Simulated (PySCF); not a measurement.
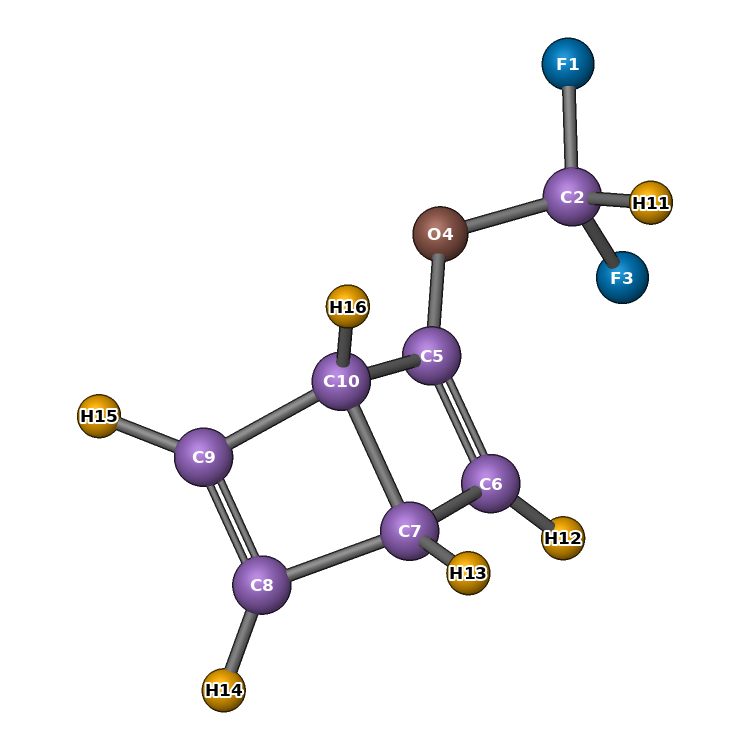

The questions are on isotropic NMR shieldings of the H atoms. Geometry: an image of a reaction path computed with GFN2-xTB, not a minimum. Method: GIAO PBE0/pcSseg-1 NMR shielding, non-relativistic, gas phase (PySCF 2.14.0).

List the isotropic NMR shieldings of the H atoms.

| atom | σ (ppm) |
| --- | --- |
| H11 | 25.44 |
| H12 | 25.79 |
| H13 | 28.09 |
| H14 | 24.82 |
| H15 | 24.70 |
| H16 | 27.67 |

Run time: the PBE0/pcSseg-1 NMR shielding run behind this (16 atoms in its input) took 72 s of wall time on one thread (processor not recorded).
